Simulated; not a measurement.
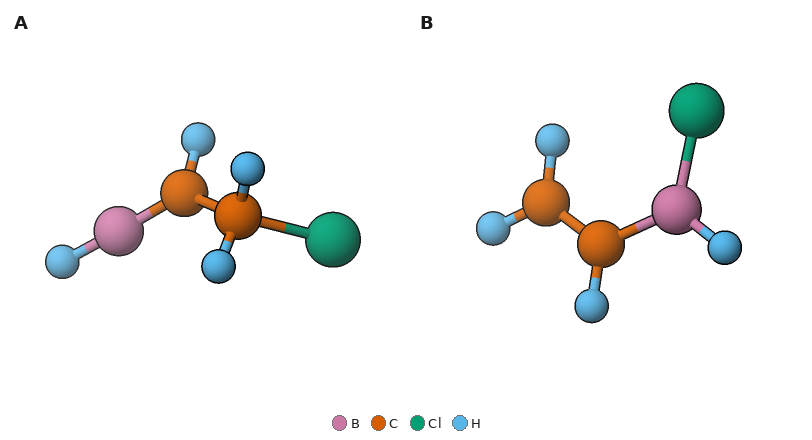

2 stationary structures of one formula. Geometries: PBE0-D4/def2-TZVP. Electronic energies: RHF-CCSD(T) (frozen core)/def2-TZVPP, without zero-point energy. No frequency run is at hand to confirm each as a minimum. Each is one conformer, not always the lowest.

**Which is lowest in energy, and by how much?**

B is lowest (Cs); A lies 233.8 kJ/mol above it (C1).

Give E(B) − E(A) in kJ/mol at these levels too: ωB97M-V/def2-TZVPP; PBE0-D4/def2-TZVPP; RHF-CCSD(T) (frozen core)/def2-TZVPP; PBE-D4/def2-TZVPP; B3LYP-D4/def2-TZVPP; r2SCAN-D4/def2-TZVPP.

```csv
level,E(B) − E(A) (kJ/mol)
ωB97M-V/def2-TZVPP,−226.4
PBE0-D4/def2-TZVPP,−225.1
RHF-CCSD(T) (frozen core)/def2-TZVPP,−233.8
PBE-D4/def2-TZVPP,−220.1
B3LYP-D4/def2-TZVPP,−227.1
r2SCAN-D4/def2-TZVPP,−227.6
```

Timing: 12 timed runs behind this (inputs of 8 atoms) took 1.9 to 52 s of wall time each (median 3.5 s), on 2 threads of Arm Neoverse V2. The hosts were shared, so the times are rough. The program was a development build.
